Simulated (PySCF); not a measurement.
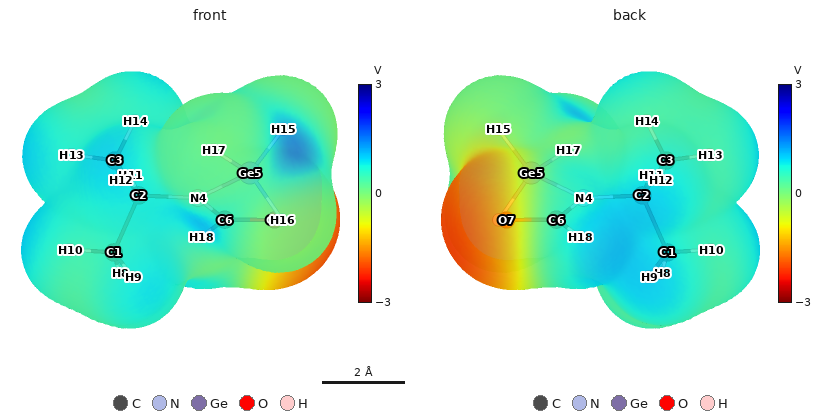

*C4H11GeNO (SMILES CC(C)[N]([GeH3])C=O). The molecular electrostatic potential painted on the density surface at 0.002 e/bohr³, seen from the front and from behind; the colour scale runs from red (negative) to blue (positive).*

Geometry: GFN2-xTB.

Theory: wB97X-D/def2-SVPD, SCF density, gas phase in PySCF.

| atom | x (Å) | y (Å) | z (Å) |
| --- | --- | --- | --- |
| C | -1.6014 | -0.6485 | -0.8447 |
| C | -0.6341 | -0.3865 | 0.3086 |
| C | -1.2472 | 0.5396 | 1.3578 |
| N | 0.6324 | 0.1300 | -0.1732 |
| Ge | 2.3373 | -0.6367 | -0.0279 |
| C | 0.7709 | 1.2822 | -0.8191 |
| O | 1.8786 | 1.6366 | -1.1871 |
| H | -1.9044 | 0.2830 | -1.3169 |
| H | -1.1259 | -1.2782 | -1.5940 |
| H | -2.4904 | -1.1541 | -0.4761 |
| H | -0.3950 | -1.3451 | 0.7873 |
| H | -1.5475 | 1.4855 | 0.9132 |
| H | -2.1236 | 0.0717 | 1.7993 |
| H | -0.5239 | 0.7407 | 2.1454 |
| H | 3.2128 | 0.2444 | 0.7916 |
| H | 2.8676 | -0.9363 | -1.3857 |
| H | 2.0128 | -1.9091 | 0.7136 |
| H | -0.1278 | 1.8871 | -1.0038 |

**Describe the electrostatic potential map.**

The most negative region (about −2.1 V) lies over O7, the most positive (about +1.3 V) over Ge5. O7 is a likely acceptor of a hydrogen bond.

Run time: the TDDFT wB97X-D/def2-SVPD run behind this (18 atoms in its input) took 62 s on one thread of Intel Xeon 6975P-C, with a peak memory of 1.1 GiB. The host was shared with other jobs, which can slow a run.
